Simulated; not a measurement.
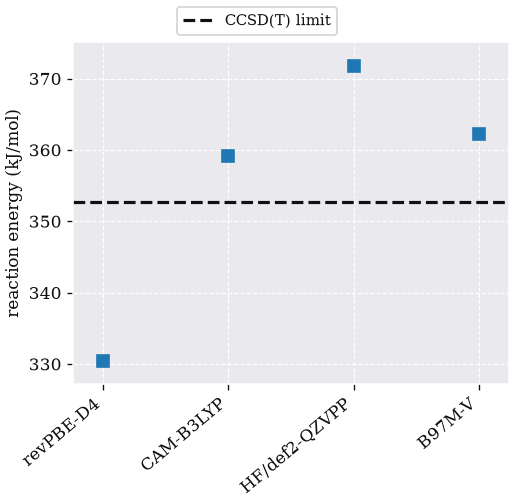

Electronic reaction energy of CH₄F₂Si (C[SiH](F)F) → CH₃FSi (C[Si]F) [singlet] + HF (F) (SMILES in brackets) at several levels (functionals in def2-TZVPP unless a basis is named), isolated molecules at PBE0-D4 triple-zeta geometries, minima by their frequencies, no zero-point or thermal terms. The line is frozen-core CCSD(T) at the basis limit (MP2 extrapolated from triple and quadruple zeta, plus CCSD(T) less MP2 in a smaller set). No dispersion term is added to CAM-B3LYP.

Q: Which level comes closest to the line (CCSD(T) limit), and which misses most?

A: Closest CAM-B3LYP (359.1 kJ/mol), against 352.7 kJ/mol; farthest revPBE-D4 (330.5 kJ/mol).

Q: What do zero-point energy and temperature add?

A: Zero-point change −11.8 kJ/mol; at 298.15 K and 1 bar the CCSD(T) limit plus thermal terms gives an enthalpy of reaction of 347.5 and a free energy of 301.6 kJ/mol (harmonic PBE0-D4 modes, ideal gas).
